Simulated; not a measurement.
# SiAg2: a trial structure relaxed, part 2 of 3

Where does SiAg2 go from the start given, CaC2 type (I4/mmm, No. 139)?

DFT PBE, scalar-relativistic, plane waves, PAW.

**3. A loose first relaxation**

Contents of input.yaml:

```yaml
crystal:
  lattice:
    - [-2.0541068698, 2.0541068698, 3.3689464857]
    - [2.0541068698, -2.0541068698, 3.3689464857]
    - [2.0541068698, 2.0541068698, -3.3689464857]
  atoms:
    - { symbol: Si, position: [0.0, 0.0, 0.0] }
    - { symbol: Ag, position: [0.593, 0.593, 0.0] }
    - { symbol: Ag, position: [0.407, 0.407, 0.0] }
basis:
  ecutwfc: 420
kpoints:
  mp_grid: { grid: [6, 6, 6] }
hamiltonian:
  xc: pbe
scf:
  occupations: { method: gaussian, width: 0.1 }
  lower_state_search: "off"
output:
  forces: true
  stress: true
  eigenvalues: true
relax:
  adjacent_minimum: "off"
  f_tol: 0.04
  max_steps: 70
  cell: { stress_tol: 0.4 }
```

Launch:

```sh
dft run input.yaml --threads 1 --pin off --max-ram 2560MiB --backend cpu --events-out ev --progress --plain --runs-dir out
```

The log of the run:

```text
Warning: RAYON_NUM_THREADS=1 ignored (pool sized by the plan → 1); use --threads N
Engine: dft, aarch64-unknown-linux-gnu
Pseudopotentials: kind: paw
Pseudopotential: Si, paw, valence charge 4, recommended cutoff 420 eV (normal), Si.paw
Pseudopotential: Ag, paw, valence charge 19, recommended cutoff 420 eV (normal), Ag.paw
Functional definition: PBE
  parameter kappa = 0.804
  parameter beta = 0.06672455060314922
  exchange = pbe_x(kappa = kappa, mu = beta*pi^2/3)
  correlation = pbe_c(beta = beta)
Crystal: 3 atoms, lattice volume = 56.859 Å³
Basis set: ecut = 420 eV, 1111 PW (Γ), exchange–correlation on 60×60×60 points (8 copies of the dense FFT grid, shifted against one another)
Bands: 26, of which v1, the nominal top of the filled ones, is band 21 counted from 1 (20 counted from 0)
Symmetry: 16 space group operations
Space group: I4/mmm (ITA 139), of the structure as read, at distance tolerance 3.8e-5 Å
k-points: 30 of 216
Non-local potential: Si, projectors of the file, l = 0: 2, l = 1: 2, l = 2: 2
Non-local potential: Ag, projectors of the file, l = 0: 3, l = 1: 2, l = 2: 2, l = 3: 1
PAW form: soft (Blöchl's): semilocal exchange-correlation on the pseudo side does not see the compensation charge
PAW one-centre angular grid: Si, 110 points (default); XC on 64 Gauss nodes
PAW one-centre angular grid: Ag, 590 points (default); XC on 64 Gauss nodes
Initial density: superposition of atomic densities (neutral atoms: chi_scale 0, normalization atom), corrected by the library's trained network
Initial wavefunctions: pseudopotential atomic-orbital guess
Functional: x = pbe(κ = 0.804, μ = 0.2195149727645171), c = pbe(β = 0.06672455060314922)
SCF iter   1: F=—  HF=-15728.067988 eV  |F-HF|=—  |Δ(HF+E_count)|=         —  Δρ=2.34e-1  dr2=3.58e1  ethr=1.77e-3  ⟨swp⟩=5.6  Hψ=3522  notcnv=0
preconditioner: auto → LDOS  [metal: Δε(μ)=0.010 eV  Ē_g=10.966 eV  σ=0.100 eV  W_gap=0.05  n_scr=14 (ndim 8)  ℏωp=25.1 eV  f_vac=0.032  D(μ)=4.61/eV (n_scr^D=60)  β→1.0]
SCF iter   2: F=—  HF=-15719.202010 eV  |F-HF|=—  |Δ(HF+E_count)|=    8.87e0  Δρ=9.63e-2  dr2=2.32e0  ethr=1.77e-3  ⟨swp⟩=3.9  Hψ=1991  notcnv=0  defer=11
SCF iter   3: F=—  HF=-15719.410240 eV  |F-HF|=—  |Δ(HF+E_count)|=   2.08e-1  Δρ=3.13e-2  dr2=2.71e-1  ethr=1.77e-3  ⟨swp⟩=3.7  Hψ=1796  notcnv=0  defer=12
SCF iter   4: F=—  HF=-15719.363602 eV  |F-HF|=—  |Δ(HF+E_count)|=   4.66e-2  Δρ=2.29e-2  dr2=6.95e-2  ethr=6.45e-4  ⟨swp⟩=2.1  Hψ=1320  notcnv=0  defer=13
SCF iter   5: F=—  HF=-15719.386408 eV  |F-HF|=—  |Δ(HF+E_count)|=   2.28e-2  Δρ=1.10e-2  dr2=3.13e-2  ethr=1.65e-4  ⟨swp⟩=2.5  Hψ=1400  notcnv=0  defer=13
SCF iter   6: F=—  HF=-15719.389634 eV  |F-HF|=—  |Δ(HF+E_count)|=   3.23e-3  Δρ=3.57e-3  dr2=2.53e-3  ethr=7.46e-5  ⟨swp⟩=2.0  Hψ=1465  notcnv=0  defer=13
SCF iter   7: F=—  HF=-15719.389858 eV  |F-HF|=—  |Δ(HF+E_count)|=   2.23e-4  Δρ=9.45e-4  dr2=2.65e-4  ethr=6.03e-6  ⟨swp⟩=2.0  Hψ=1329  notcnv=0  defer=13
SCF iter   8: F=—  HF=-15719.389910 eV  |F-HF|=—  |Δ(HF+E_count)|=   5.19e-5  Δρ=1.84e-4  dr2=1.20e-5  ethr=6.32e-7  ⟨swp⟩=2.3  Hψ=1201  notcnv=0  defer=13
SCF iter   9: F=—  HF=-15719.389896 eV  |F-HF|=—  |Δ(HF+E_count)|=   1.35e-5  Δρ=4.70e-5  dr2=7.35e-7  ethr=2.87e-8  ⟨swp⟩=2.4  Hψ=1098  notcnv=0  defer=13
SCF iter  10: F=-15719.389896 eV  HF=-15719.389896 eV  |F-HF|=4.55e-9  |Δ(HF+E_count)|=   1.06e-8  Δρ=1.02e-5  dr2=3.51e-8  ethr=2.38e-10  ⟨swp⟩=8.2  Hψ=3455  notcnv=0
SCF 1 converged in 10 iterations: F = -15719.389896 eV  dr2 = 3.51e-8
relax step   1: F+E_penalty+E_count = -15719.38989610 eV  Δ(F+E_penalty+E_count) = +0.000e0 eV  max|allowed force component| = 4.741e2 eV/Å  Δτ_max = 0.0000 Å  P = +553.158 GPa  Ω = 56.859 Å³  (10 SCF iters, dr2 threshold 1.00e-7 eV, accepted)
Crystal: 3 atoms, lattice volume = 57.789 Å³
Basis set: ecut = 420 eV, 1159 PW (Γ), exchange–correlation on 60×60×60 points (8 copies of the dense FFT grid, shifted against one another)
Initial density: handed on by an earlier stage of this run
Initial wavefunctions: those handed on with the density
SCF iter   1: F=—  HF=-15800.957723 eV  |F-HF|=—  |Δ(HF+E_count)|=         —  Δρ=9.89e-2  dr2=3.23e0  ethr=3.10e-3  ⟨swp⟩=5.6  Hψ=3724  notcnv=0
preconditioner: auto → Kerker (q_TF=auto, 2.587 Å⁻¹)  [metal: Δε(μ)=0.130 eV  Ē_g=10.475 eV  σ=0.100 eV  W_gap=0.48  n_scr=14 (ndim 8)  ℏωp=24.9 eV  f_vac=0.000  D(μ)=1.50/eV (n_scr^D=14)]
SCF iter   2: F=—  HF=-15800.691525 eV  |F-HF|=—  |Δ(HF+E_count)|=   2.66e-1  Δρ=5.15e-2  dr2=7.39e-1  ethr=3.10e-3  ⟨swp⟩=2.9  Hψ=1629  notcnv=0  defer=20
SCF iter   3: F=—  HF=-15800.704077 eV  |F-HF|=—  |Δ(HF+E_count)|=   1.26e-2  Δρ=7.35e-3  dr2=3.49e-2  ethr=1.76e-3  ⟨swp⟩=2.0  Hψ=1544  notcnv=0  defer=20
SCF iter   4: F=—  HF=-15800.700275 eV  |F-HF|=—  |Δ(HF+E_count)|=   3.80e-3  Δρ=3.13e-3  dr2=4.54e-3  ethr=8.31e-5  ⟨swp⟩=2.3  Hψ=1288  notcnv=0  defer=19
SCF iter   5: F=—  HF=-15800.700284 eV  |F-HF|=—  |Δ(HF+E_count)|=   9.07e-6  Δρ=9.31e-4  dr2=8.30e-4  ethr=1.08e-5  ⟨swp⟩=2.0  Hψ=1113  notcnv=0  defer=19
SCF iter   6: F=—  HF=-15800.700246 eV  |F-HF|=—  |Δ(HF+E_count)|=   3.85e-5  Δρ=2.07e-4  dr2=3.66e-5  ethr=1.98e-6  ⟨swp⟩=2.0  Hψ=1022  notcnv=0  defer=19
SCF iter   7: F=—  HF=-15800.700220 eV  |F-HF|=—  |Δ(HF+E_count)|=   2.56e-5  Δρ=9.59e-5  dr2=8.03e-6  ethr=8.71e-8  ⟨swp⟩=2.0  Hψ=1048  notcnv=0  defer=19
SCF iter   8: F=-15800.700221 eV  HF=-15800.700221 eV  |F-HF|=2.96e-8  |Δ(HF+E_count)|=   1.36e-6  Δρ=1.63e-5  dr2=1.41e-7  ethr=7.14e-10  ⟨swp⟩=6.1  Hψ=3681  notcnv=0
SCF 2 converged in 8 iterations: F = -15800.700221 eV  dr2 = 1.41e-7
relax step   2: F+E_penalty+E_count = -15800.70022142 eV  Δ(F+E_penalty+E_count) = -8.131e1 eV  max|allowed force component| = 6.252e1 eV/Å  Δτ_max = 0.1947 Å  P = +94.158 GPa  Ω = 57.789 Å³  energy of the carried Pulay correction = -1.480e-2 eV  (8 SCF iters, dr2 threshold 3.00e-7 eV, accepted)
Crystal: 3 atoms, lattice volume = 58.332 Å³
Basis set: ecut = 420 eV, 1175 PW (Γ), exchange–correlation on 60×60×60 points (8 copies of the dense FFT grid, shifted against one another)
iter 1 solved again at ethr=8.15e-5 eV; its pass at ethr=3.10e-3 eV (dr2=3.42e-2 eV) is discarded
SCF iter   1: F=—  HF=-15804.964072 eV  |F-HF|=—  |Δ(HF+E_count)|=         —  Δρ=9.26e-3  dr2=3.36e-2  ethr=8.15e-5  ⟨swp⟩=1.0  Hψ=3950  notcnv=0
preconditioner: auto → Kerker (q_TF=auto, 2.583 Å⁻¹)  [metal: Δε(μ)=0.101 eV  Ē_g=9.376 eV  σ=0.100 eV  W_gap=0.49  n_scr=14 (ndim 8)  ℏωp=24.8 eV  f_vac=0.000  D(μ)=1.39/eV (n_scr^D=10)]
SCF iter   2: F=—  HF=-15804.958724 eV  |F-HF|=—  |Δ(HF+E_count)|=   5.35e-3  Δρ=5.17e-3  dr2=1.17e-2  ethr=8.01e-5  ⟨swp⟩=1.0  Hψ=780  notcnv=0
preconditioner: auto → none  [insulator: Δε(μ)=0.108 eV  Ē_g=9.355 eV  σ=0.100 eV  W_gap=0.52  n_scr=14 (ndim 8)  ℏωp=24.8 eV  f_vac=0.000  D(μ)=1.39/eV (n_scr^D=10)  ε∞_Penn≈8.0]
SCF iter   3: F=—  HF=-15804.956480 eV  |F-HF|=—  |Δ(HF+E_count)|=   2.24e-3  Δρ=5.15e-4  dr2=2.08e-4  ethr=2.79e-5  ⟨swp⟩=2.0  Hψ=1343  notcnv=0
SCF iter   4: F=—  HF=-15804.956425 eV  |F-HF|=—  |Δ(HF+E_count)|=   5.53e-5  Δρ=2.67e-4  dr2=6.29e-5  ethr=4.95e-7  ⟨swp⟩=2.0  Hψ=1182  notcnv=0
SCF iter   5: F=—  HF=-15804.956410 eV  |F-HF|=—  |Δ(HF+E_count)|=   1.55e-5  Δρ=1.01e-4  dr2=1.13e-5  ethr=1.50e-7  ⟨swp⟩=2.6  Hψ=1178  notcnv=0
SCF iter   6: F=—  HF=-15804.956406 eV  |F-HF|=—  |Δ(HF+E_count)|=   3.41e-6  Δρ=2.87e-5  dr2=8.21e-7  ethr=2.70e-8  ⟨swp⟩=2.0  Hψ=1155  notcnv=0
SCF iter   7: F=-15804.956406 eV  HF=-15804.956406 eV  |F-HF|=1.92e-8  |Δ(HF+E_count)|=   2.34e-7  Δρ=4.86e-6  dr2=2.38e-8  ethr=7.14e-10  ⟨swp⟩=5.0  Hψ=3020  notcnv=0
SCF 3 converged in 7 iterations: F = -15804.956406 eV  dr2 = 2.38e-8
relax step   3: F+E_penalty+E_count = -15804.95640589 eV  Δ(F+E_penalty+E_count) = -4.256e0 eV  max|allowed force component| = 4.535e1 eV/Å  Δτ_max = 0.0142 Å  P = +69.235 GPa  Ω = 58.332 Å³  energy of the carried Pulay correction = -2.333e-2 eV  (7 SCF iters, dr2 threshold 3.00e-7 eV, accepted)
[... from here on, the SCF cycles and remarks between the steps are left out ...]
relax step   4: F+E_penalty+E_count = -15811.31547129 eV  Δ(F+E_penalty+E_count) = -6.359e0 eV  max|allowed force component| = 2.003e1 eV/Å  Δτ_max = 0.0565 Å  P = +30.024 GPa  Ω = 59.377 Å³  energy of the carried Pulay correction = -3.952e-2 eV  (6 SCF iters, dr2 threshold 3.00e-7 eV, accepted)
relax step   5: F+E_penalty+E_count = -15815.39966631 eV  Δ(F+E_penalty+E_count) = -4.084e0 eV  max|allowed force component| = 2.040e0 eV/Å  Δτ_max = 0.1937 Å  P = -0.913 GPa  Ω = 60.712 Å³  energy of the carried Pulay correction = -5.980e-2 eV  (7 SCF iters, dr2 threshold 3.00e-7 eV, accepted)
relax step   6: F+E_penalty+E_count = -15815.65570384 eV  Δ(F+E_penalty+E_count) = -2.560e-1 eV  max|allowed force component| = 1.366e0 eV/Å  Δτ_max = 0.0226 Å  P = -0.917 GPa  Ω = 58.468 Å³  energy of the carried Pulay correction = -2.546e-2 eV  (6 SCF iters, dr2 threshold 3.00e-7 eV, accepted)
relax step   7: F+E_penalty+E_count = -15816.02681465 eV  Δ(F+E_penalty+E_count) = -3.711e-1 eV  max|allowed force component| = 1.690e-1 eV/Å  Δτ_max = 0.0488 Å  P = +2.084 GPa  Ω = 53.410 Å³  energy of the carried Pulay correction = +5.707e-2 eV  (6 SCF iters, dr2 threshold 3.00e-7 eV, accepted)
relax step   8: F+E_penalty+E_count = -15816.08427853 eV  Δ(F+E_penalty+E_count) = -5.746e-2 eV  max|allowed force component| = 3.225e-1 eV/Å  Δτ_max = 0.0346 Å  P = +0.508 GPa  Ω = 53.090 Å³  energy of the carried Pulay correction = +6.255e-2 eV  (6 SCF iters, dr2 threshold 3.00e-7 eV, accepted)
relax step   9: F+E_penalty+E_count = -15816.10085674 eV  Δ(F+E_penalty+E_count) = -1.658e-2 eV  max|allowed force component| = 1.365e-1 eV/Å  Δτ_max = 0.0024 Å  P = +0.120 GPa  Ω = 52.611 Å³  energy of the carried Pulay correction = +7.080e-2 eV  (5 SCF iters, dr2 threshold 3.00e-7 eV, accepted)
relax step  10: F+E_penalty+E_count = -15816.09253611 eV  Δ(F+E_penalty+E_count) = +8.321e-3 eV  max|allowed force component| = 4.704e-2 eV/Å  Δτ_max = 0.0238 Å  P = -0.352 GPa  Ω = 53.291 Å³  energy of the carried Pulay correction = +5.911e-2 eV  (6 SCF iters, dr2 threshold 3.00e-7 eV, accepted)
relax step  11: F+E_penalty+E_count = -15816.09954610 eV  Δ(F+E_penalty+E_count) = -7.010e-3 eV  max|allowed force component| = 2.017e-3 eV/Å  Δτ_max = 0.0063 Å  P = +0.050 GPa  Ω = 52.927 Å³  energy of the carried Pulay correction = +6.535e-2 eV  (6 SCF iters, dr2 threshold 1.38e-7 eV, accepted)
relax step  12: F+E_penalty+E_count = -15816.12448890 eV  Δ(F+E_penalty+E_count) = -2.494e-2 eV  max|allowed force component| = 8.460e-4 eV/Å  Δτ_max = 0.0000 Å  P = -1.806 GPa  Ω = 52.927 Å³  stress off target by 2.60e0 GPa  SCF on the basis re-selected at this cell (its energy is not comparable with the rows above)  (6 SCF iters)
relax step  13: F+E_penalty+E_count = -15816.14763375 eV  Δ(F+E_penalty+E_count) = -2.314e-2 eV  max|allowed force component| = 2.751e-2 eV/Å  Δτ_max = 0.0172 Å  P = +0.403 GPa  Ω = 51.220 Å³  energy of the carried Pulay correction = +5.146e-4 eV  (6 SCF iters, dr2 threshold 3.00e-7 eV, accepted)
relax step  14: F+E_penalty+E_count = -15816.14923573 eV  Δ(F+E_penalty+E_count) = -1.602e-3 eV  max|allowed force component| = 1.313e-2 eV/Å  Δτ_max = 0.0092 Å  P = +0.227 GPa  Ω = 51.221 Å³  energy of the carried Pulay correction = +5.053e-4 eV  (5 SCF iters, dr2 threshold 3.00e-7 eV, accepted)
iter 1 solved again at ethr=5.48e-8 eV; its pass at ethr=3.10e-3 eV (dr2=2.30e-5 eV) is discarded
SCF iter   1: F=—  HF=-15816.148673 eV  |F-HF|=—  |Δ(HF+E_count)|=         —  Δρ=1.24e-4  dr2=1.25e-6  ethr=5.48e-8  ⟨swp⟩=3.0  Hψ=5080  notcnv=0
preconditioner: auto → Kerker (q_TF=auto, 2.640 Å⁻¹)  [metal: Δε(μ)=0.024 eV  Ē_g=9.331 eV  σ=0.100 eV  W_gap=0.13  n_scr=14 (ndim 8)  ℏωp=26.5 eV  f_vac=0.000  D(μ)=1.49/eV (n_scr^D=10)]
SCF iter   2: F=—  HF=-15816.148664 eV  |F-HF|=—  |Δ(HF+E_count)|=   9.43e-6  Δρ=6.22e-5  dr2=3.39e-7  ethr=2.98e-9  ⟨swp⟩=3.0  Hψ=1594  notcnv=0
SCF iter   3: F=—  HF=-15816.148665 eV  |F-HF|=—  |Δ(HF+E_count)|=   1.09e-6  Δρ=1.43e-5  dr2=2.20e-8  ethr=8.07e-10  ⟨swp⟩=2.6  Hψ=1337  notcnv=0
SCF iter   4: F=—  HF=-15816.148665 eV  |F-HF|=—  |Δ(HF+E_count)|=   5.17e-8  Δρ=2.02e-6  dr2=2.35e-9  ethr=5.23e-11  ⟨swp⟩=2.3  Hψ=1222  notcnv=0
SCF iter   5: F=-15816.148665 eV  HF=-15816.148665 eV  |F-HF|=4.91e-11  |Δ(HF+E_count)|=  2.35e-10  Δρ=4.47e-7  dr2=1.48e-10  ethr=4.57e-12  ⟨swp⟩=4.1  Hψ=2552  notcnv=0
SCF 15 converged in 5 iterations: F = -15816.148665 eV  dr2 = 1.48e-10
relax step  15: F+E_penalty+E_count = -15816.14866465 eV  Δ(F+E_penalty+E_count) = +5.711e-4 eV  max|allowed force component| = 1.306e-2 eV/Å  Δτ_max = 0.0000 Å  P = +0.235 GPa  Ω = 51.221 Å³  stress off target by 3.52e-1 GPa  SCF on the basis re-selected at this cell (its energy is not comparable with the rows above)  (5 SCF iters)
basis re-selected at this cell: Δ(F+E_penalty+E_count) = +5.711e-4 eV, ΔP = +0.008 GPa vs the last step (what re-selecting the basis moved, of the pressure what is left beyond the Pulay correction that the steps carried, after the strain that the cell walked since its last selection, with what the two solves' SCF thresholds leave and, on support functions, any second-order correction that the steps lacked; it is no measure of the basis error at this ecutwfc). This SCF's stress stands 3.52e-1 GPa from its target on what of the cell is left free (relax.cell.stress_tol is 4.00e-1 GPa) and its largest allowed force component is 1.31e-2 eV/Å (relax.f_tol is 4.00e-2 eV/Å): within both
SCF converged after 5 iterations
Free energy (F): -15816.148665 eV
Harris-Foulkes:  -15816.148665 eV  (|F-HF|=4.91e-11)
Internal energy: -15816.141219 eV  (E = F + TS)
E sigma→0 (E₀):  -15816.144942 eV
Entropy (-TS):   -0.007446 eV (-2.482 meV/atom)
Fermi energy:    14.667865 eV
--- Per-component energies (eV) ---
  E_band       = -551.751721
  E_kinetic    = 1091.963048
  E_local      = -5482.752620  (includes V_loc(G=0)·N_el)
  E_nonlocal   = 184.051139
  E_hartree    = 2496.990461
  E_xc         = -424.939919
  E_vxc        = -516.615231  (∫ρ·V_xc dr)
  E_paw        = -8314.637652  (= ΣΔE_a)
  E_vpaw       = -822.380090  (= ΣTr[D̂ρ^β])
  E_aug_tail   = 0.000618  (compensation charges beyond the density's cutoff)
  E_ewald      = -5366.816294
  E_smearing   = -0.007446  (= −TS)
  E_closure    = 0.000000  (closes the sum)
  Σ components = -15816.148665   (vs F -15816.148665, Δ=0.00e0)
--- Forces (eV/Å), atoms counted from 1 ---
  atom   1  Si     0.00000000     0.00000000    -0.00000000
  atom   2  Ag     0.00000000    -0.00000000     0.01306465
  atom   3  Ag     0.00000000    -0.00000000    -0.01306465
  max |Σ_I F_I| component: 5.20e-18 eV/Å
--- Stress (GPa, compression-positive) ---
        0.176188      -0.000000       0.000000
       -0.000000       0.176188       0.000000
        0.000000      -0.000000       0.351789
  P = ⅓ Tr σ = 0.2347 GPa (2.347 kbar)
--- Band table (eV; the first three rows and the last of 30) ---
  k-point 0: bands = ["-77.8243", "-77.8053", "-41.3659", "-41.2993", "-41.2993", "-41.2593", "-41.2430", "-41.2430", "4.1293", "8.4720", "8.7513", "9.3351", "9.3888", "9.5453", "9.5453", "9.8640", "9.8640", "9.9757", "10.8323", "14.1984", "15.4830", "17.5196", "17.5196", "19.1828", "20.7719", "20.7719"]
  k-point 1: bands = ["-77.8225", "-77.8068", "-41.3650", "-41.3032", "-41.2957", "-41.2588", "-41.2511", "-41.2426", "4.7420", "8.7104", "8.7561", "8.9486", "9.0735", "9.4184", "9.6509", "9.8698", "9.8984", "10.3186", "10.9086", "14.7873", "15.3324", "15.4639", "16.3602", "19.1664", "19.1985", "22.0206"]
  k-point 2: bands = ["-77.8188", "-77.8100", "-41.3586", "-41.3108", "-41.2948", "-41.2841", "-41.2419", "-41.2390", "6.0127", "8.6222", "8.8969", "8.9775", "9.2947", "9.4040", "9.6098", "9.6132", "10.1639", "10.4713", "10.9639", "12.7743", "15.2066", "15.6899", "16.7706", "17.6572", "18.1374", "19.2304"]
  k-point 29: bands = ["-77.8189", "-77.8107", "-41.3306", "-41.3057", "-41.3057", "-41.2950", "-41.2366", "-41.2366", "5.2261", "7.7453", "8.4842", "8.6357", "9.2427", "9.2427", "9.4610", "10.2878", "10.5689", "10.5689", "10.6813", "11.0913", "15.5332", "15.5332", "19.3500", "21.0151", "21.1638", "25.3131"]
--- Relaxed structure (13 steps of the walk, 13 accepted, 2 SCFs on fresh bases) ---
  F+E_penalty+E_count = -15816.14866465 eV   max|allowed force component| = 1.306e-2 eV/Å   (the final SCF, on the basis selected at the relaxed cell)
  cell:  # Å, volume = 51.2206 Å³
    - [-1.748138515777253, 1.748138515777253, 4.190179634081758]
    - [1.748138515777253, -1.748138515777253, 4.190179634081758]
    - [1.748138515777253, 1.748138515777253, -4.190179634081758]
  atoms:
    - { symbol: Si, position: [8.581928521473541e-20, 8.581928521473591e-20, 4.857293591070994e-34] }
    - { symbol: Ag, position: [0.6649221472257008, 0.6649221472257008, -2.163369688825363e-34] }
    - { symbol: Ag, position: [0.3350778527742992, 0.3350778527742992, -2.7165537908258913e-34] }
```

It took 42 s on 1 thread of Arm Neoverse V1, shared host; peak memory 0.36 GiB.

The steps of the relaxation:

| step | E - E(step 1) (eV/cell) | largest force component (eV/Å) | pressure (GPa) | volume (Å³) |
| --- | --- | --- | --- | --- |
| 1 | 0.0000 | 474.0575 | 553.16 | 56.86 |
| 2 | -81.3103 | 62.5228 | 94.16 | 57.79 |
| 3 | -85.5665 | 45.3532 | 69.24 | 58.33 |
| 4 | -91.9256 | 20.0304 | 30.02 | 59.38 |
| 5 | -96.0098 | 2.0400 | -0.91 | 60.71 |
| 6 | -96.2658 | 1.3657 | -0.92 | 58.47 |
| 7 | -96.6369 | 0.1690 | 2.08 | 53.41 |
| 8 | -96.6944 | 0.3225 | 0.51 | 53.09 |
| 9 | -96.7110 | 0.1365 | 0.12 | 52.61 |
| 10 | -96.7026 | 0.0470 | -0.35 | 53.29 |
| 11 | -96.7096 | 0.0020 | 0.05 | 52.93 |
| 12 | -96.7346 | 0.0008 | -1.81 | 52.93 |
| 13 | -96.7577 | 0.0275 | 0.40 | 51.22 |
| 14 | -96.7593 | 0.0131 | 0.23 | 51.22 |
| 15 | -96.7588 | 0.0131 | 0.23 | 51.22 |

Step 1 is the start. Steps 12, 15 each repeat the geometry before them on a plane-wave basis chosen anew, so the energy can jump there without any move. The walk judges its steps with a correction for the finite basis (Pulay term) that this column leaves out, so accepted steps can climb here and lower ones be refused.

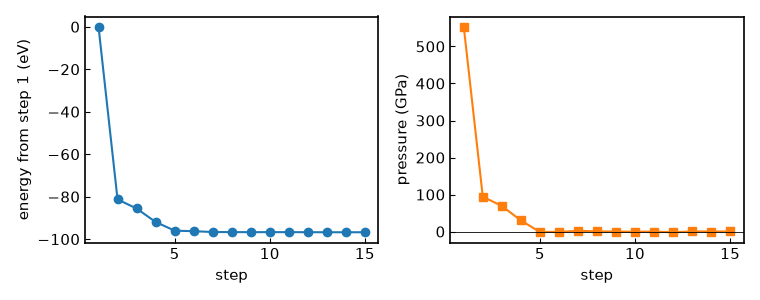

Energy and pressure along the relaxation.

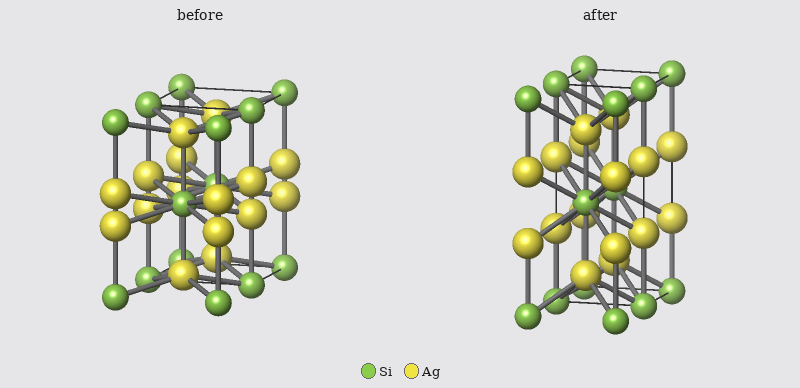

The structure before (left) and after (right) the relaxation, drawn at the same scale.

Lengths and angles in the start's conventional setting:

|  | before | after | change |
| --- | --- | --- | --- |
| a (Å) | 4.108 | 3.496 | -14.9 % |
| b (Å) | 4.108 | 3.496 | -14.9 % |
| c (Å) | 6.738 | 8.380 | +24.4 % |
| volume (Å³/atom) | 18.95 | 17.07 | -9.9 % |
| shortest distance (Å) | 1.253 | 2.764 | +120.6 % |
| space group (0.01 Å) | I4/mmm | I4/mmm | same |

The run keeps the 16 symmetry operations of the start, so it could not have lowered the symmetry.

(Continued in part 3 of 3.)
